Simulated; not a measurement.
# Site preference of a vacancy of N in random wurtzite alloy of AlN and GaN (72 atoms): runs compared

At which site of random wurtzite alloy of AlN and GaN (72 atoms) does a vacancy of N cost least, and what about the site decides it?

Computed with an electronic-structure code: Kohn-Sham DFT, r2SCAN, PAW (set soft_2), plane waves.

## 1. The cell as built

The cell holds 72 atoms: 18 Ga, 36 N and 18 Al. Its edges and angles: a = 9.451 Å, b = 9.452 Å, c = 10.167 Å, α = 90.0°, β = 90.0°, γ = 120.0°. It derives from AlN (wurtzite) and GaN, repeated 3×3×2. Wurtzite AlN, 3 x 3 x 2 conventional cells, 18 of 36 Al sites given to Ga at random (x = 0.500), lattice by Vegard's rule (a = 3.151 Å, c = 5.083 Å); not relaxed, displaced by a Gaussian of 0.02 Å.

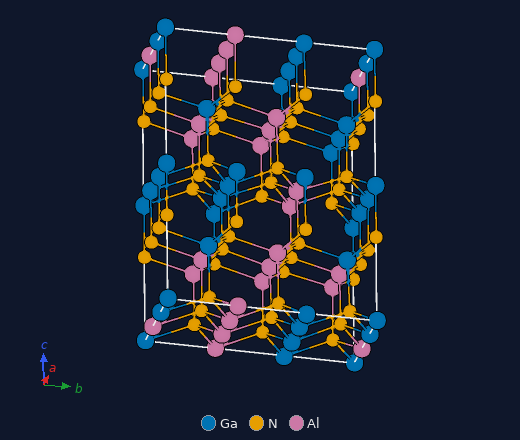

The cell as built. Bonds to atoms that aren't drawn are left out. Some periodic images of atoms are drawn too.

Limits known from the start: The Brillouin zone is sampled at Γ only, in a cell whose shortest periodic width is 8 Å.

## 2. The reference run

The reference is a single point at the end of the relaxation.

Every defect cell starts from the geometry of this run and is relaxed in the fixed cell.

Its input, with most atom lines left out:

```yaml
crystal:
  lattice:
    - [9.4515, 0.0, 0.0]
    - [-4.72575, 8.18524, 0.0]
    - [0.0, 0.0, 10.167]
  atoms:
    - { symbol: Ga, position: [0.00231, 0.00239, 0.00015] }
    - { symbol: "N", position: [0.11448, 0.2286, 0.06104] }
    - { symbol: Al, position: [0.11329, 0.22433, 0.24815] }
    - { symbol: "N", position: [0.00616, 0.00421, 0.30551] }
    - { symbol: Ga, position: [0.00094, 0.00183, 0.49819] }
    - { symbol: "N", position: [0.11184, 0.22341, 0.56637] }
    - { symbol: Al, position: [0.11357, 0.22577, 0.75291] }
    [... atom lines 8 to 72 left out ...]
kpoints:
  mp_grid: { grid: [1, 1, 1] }
hamiltonian:
  xc: r2scan
scf:
  occupations: { method: fermi_dirac, width: 0.05 }
output:
  forces: true
  stress: true
  populations: true
  dos:
    method: { smearing: { sigma: 0.15 } }
    de: 0.1
    projected: { site_lists: { Al: [Al], Ga: [Ga], "N": ["N"] } }
  eigenvalues: true
  write_density: true
  write_potential: true
  volumetric_format: npy
  elf: true
```

* free energy per atom: -1276.1567 eV/atom
* r.m.s. force component: 0.01479 eV/Å
* pressure: -0.5475 GPa

Filled and empty levels are parted by 3.43 eV at Γ alone; the mesh holds the band edges only if they fold onto it, so the gap at this level can be narrower or closed, while semilocal functionals tend to narrow gaps against experiment.

## 3. The runs

Each row is one run, on 4 threads of Arm Neoverse V1, shared host. The free energy is the program's total, comparable only between runs with the same functional, potentials and atoms.

| run | atoms | outcome | ionic steps, all passes | free energy (eV) | time | host memory (GiB) |
| --- | --- | --- | --- | --- | --- | --- |
| Single point at the start | 72 | converged | - | -91881.740 | 24 s | 2.3 |
| Relaxation | 72 | converged | 4 | -91883.285 | 79 s | 2.3 |
| Single point at the relaxed geometry | 72 | converged | - | -91883.285 | 34 s | 2.3 |
| Vacancy of N, site N28 | 71 | converged | 8 | -91493.269 | 9.9 min | 3.0 |
| Vacancy of N, site N54 | 71 | converged | 5 | -91494.874 | 7.4 min | 3.0 |
| Vacancy of N, site N60 | 71 | converged | 5 | -91493.928 | 6.6 min | 3.0 |
| Vacancy of N, site N72 | 71 | converged | 5 | -91493.905 | 6.2 min | 3.0 |
| Vacancy of N, site N70 | 71 | converged | 5 | -91494.538 | 6.6 min | 3.0 |

The surroundings of site N54, the cheapest one, after relaxation: 10 atoms, nearest first, with positions taken from that point. Atoms keep their numbers of the cell before the removal, where the removed atom was number 54.

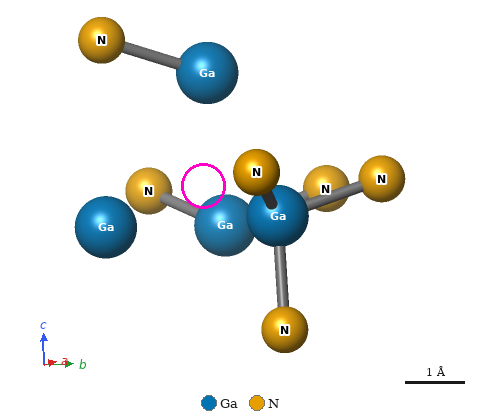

The atoms of the table, within 3.2 Å (arrows a, b, c point along x, y, z); some may hide others. A ring marks the centre wherever it is empty.

| atom | x | y | z | distance (Å) | bonds |
| --- | --- | --- | --- | --- | --- |
| Ga61 | -1.51 | 0.85 | -0.60 | 1.84 | 3 |
| Ga13 | 1.51 | 0.86 | -0.60 | 1.84 | 3 |
| Ga53 | -0.01 | -1.78 | -0.70 | 1.91 | 3 |
| Ga55 | 0.00 | 0.11 | 1.95 | 1.95 | 3 |
| N56 | 0.00 | -1.79 | 2.52 | 3.09 | 4 |
| N30 | -3.12 | -0.02 | 0.08 | 3.12 | 4 |
| N6 | 3.12 | -0.01 | 0.07 | 3.12 | 4 |
| N62 | -1.60 | 2.72 | 0.03 | 3.15 | 4 |
| N14 | 1.60 | 2.72 | 0.03 | 3.16 | 4 |
| N12 | 1.61 | 0.91 | -2.57 | 3.17 | 4 |

The column of bonds counts only the pairs N-Al within 2.33 Å, N-Ga within 2.38 Å; other neighbours, such as metal atoms beside each other in a compound, aren't counted, and periodic images can show an atom twice.

## 4. The sites compared

All these cells hold the same atoms, so their energies can be compared with no chemical potential.

| site | neighbours | mean distance (Å) | atoms within 6 Å | energy over the best site (eV) | before relaxation (eV) | gain on relaxing (eV) | moment (μB) |
| --- | --- | --- | --- | --- | --- | --- | --- |
| N54 | Ga4 | 1.94 | 90 | 0.00 | 0.00 | 0.25 | 1.0 |
| N70 | AlGa3 | 1.93 | 84 | 0.34 | 0.32 | 0.23 | 1.0 |
| N60 | Al2Ga2 | 1.93 | 87 | 0.95 | 0.91 | 0.22 | 1.0 |
| N72 | Al2Ga2 | 1.92 | 86 | 0.97 | 0.93 | 0.22 | 1.0 |
| N28 | Al3Ga | 1.92 | 85 | 1.60 | 1.51 | 0.16 | 1.0 |

Neighbours are those of the relaxed host within 2.33 Å (N-Al), 2.38 Å (N-Ga); other pairs aren't counted.

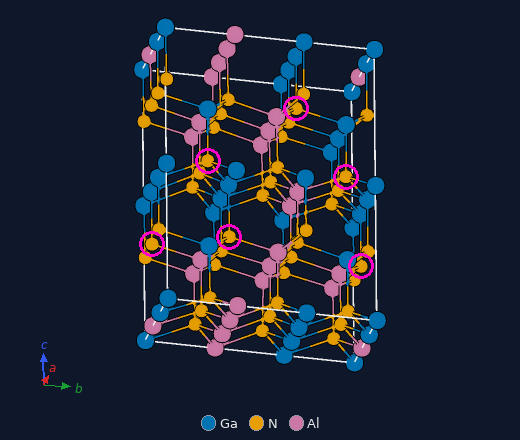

The relaxed cell with the tried sites ringed. Bonds to atoms that aren't drawn are left out. Some periodic images of atoms are drawn too.

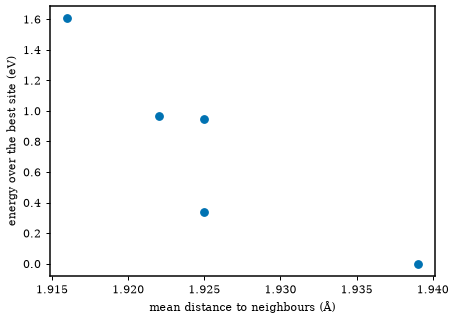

Site energy against the site's surroundings.

## 5. What came out

The cheapest site is N54 (4 neighbours, Ga4); the dearest, N28 (4 neighbours, Al3Ga), costs 1.6 eV more. The make-up of the first shell tracks the energy: each Ga neighbour changes it by about -0.54 eV, over 4 kinds of shell. Relaxation gains 0.16 to 0.25 eV and leaves the best site the same.

Caveats: Defects are neutral and interact with their images. The reference ran with fermi-dirac smearing of 0.05 eV, but 5 of the 5 defect cells with fermi-dirac smearing of 0.025 eV, spin polarised. In the spin-polarised runs the search for a state of lower energy was switched off. Only 5 of the 36 N sites were tried; unless symmetry makes the others alike to these, a cheaper one may exist. A local or semilocal functional tends to spread out the unpaired spin of such defects. The host structure and its lattice constant were typed by rule, without a check against the phase diagram.

The DFT runs together took 39 min of wall time.

[Logs are printed without paths, hosts, clocks, repeated set-up lines and the standing remarks that a program may print on its own settings, such as how far it seeks lower states.]

[Hosts, paths, dates, database ids (printed as entryN), source tags and the programs' standing remarks are cut or masked in the printed files.]
